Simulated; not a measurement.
**[BF2]+ (SMILES F[B+]F): the energy, rung by rung**

[BF2]+: 3 atoms, total charge +1, spin state singlet. SMILES: `F[B+]F`. Geometry: relaxed at GFN2-xTB.

```xyz
3

F     0.3274    1.1339    0.3057
B     0.0007   -0.0003    0.0004
F    -0.3281   -1.1336   -0.3060
```

Quantity: the energy change with the F1–B2 bond stretched from 1.219 to 3.048 Å, in eV. The values are calculated.

```json
{"level": "HF/STO-3G (restricted)", "kind": "Hartree–Fock", "program": "unnamed code", "value (eV)": "11.03", "less FCI/STO-3G": "+4.65", "CPU time (all runs)": "0.15 s"}
{"level": "SVWN5/STO-3G (restricted)", "kind": "LDA", "program": "unnamed code", "value (eV)": "9.66", "less FCI/STO-3G": "+3.28", "CPU time (all runs)": "0.9 s"}
{"level": "PBE/STO-3G (restricted)", "kind": "GGA", "program": "unnamed code", "value (eV)": "8.84", "less FCI/STO-3G": "+2.46", "CPU time (all runs)": "1.4 s"}
{"level": "r2SCAN0/STO-3G (restricted)", "kind": "hybrid meta-GGA", "program": "unnamed code", "value (eV)": "9.82", "less FCI/STO-3G": "+3.44", "CPU time (all runs)": "3.3 s"}
{"level": "CAM-B3LYP/STO-3G (restricted)", "kind": "range-separated hybrid", "program": "unnamed code", "value (eV)": "9.92", "less FCI/STO-3G": "+3.54", "CPU time (all runs)": "1.6 s"}
{"level": "wB97M-V/STO-3G (restricted)", "kind": "range-separated hybrid", "program": "unnamed code", "value (eV)": "9.89", "less FCI/STO-3G": "+3.51", "CPU time (all runs)": "19 s"}
{"level": "B2PLYP/STO-3G (restricted)", "kind": "double hybrid", "program": "unnamed code", "value (eV)": "8.46", "less FCI/STO-3G": "+2.08", "CPU time (all runs)": "2.3 s"}
{"level": "BCCD(T)/STO-3G (restricted)", "kind": "coupled cluster or CI", "program": "unnamed code", "value (eV)": "6.36", "less FCI/STO-3G": "-0.02", "CPU time (all runs)": "0.49 s"}
{"level": "CCSD/STO-3G (restricted)", "kind": "coupled cluster or CI", "program": "unnamed code", "value (eV)": "6.40", "less FCI/STO-3G": "+0.02", "CPU time (all runs)": "0.39 s"}
{"level": "FCI/STO-3G", "kind": "exact in the basis", "program": "unnamed code", "value (eV)": "6.38", "less FCI/STO-3G": "0.00", "CPU time (all runs)": "1.9 s"}
```

FCI/STO-3G is exact within its basis and frozen core, so for wave-function methods in that basis the difference is their error; functionals converge differently with the basis, so for them it is only a difference. A spin-restricted reference rises too steeply as a bond breaks; here HF/STO-3G, SVWN5/STO-3G, PBE/STO-3G, r2SCAN0/STO-3G, CAM-B3LYP/STO-3G, wB97M-V/STO-3G, B2PLYP/STO-3G lie well above the multireference or unrestricted value. The first shape isn't each level's own minimum. The values span 6.36 to 11.03 eV. All rows use very small basis sets, so none should be taken for the real molecule's value. In so small a basis fixed costs decide the times, and correlated methods can beat functionals. Times are those of the runs behind each value, whatever else they computed, on shared processors: orders of magnitude only.

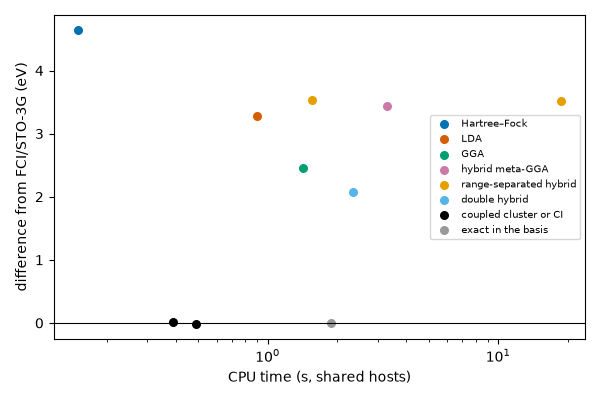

Difference from FCI/STO-3G against processor time, one point a level.

Hardware used for the timed runs behind this: one thread of Arm Neoverse V1. The hosts were shared, and the program was a development build.
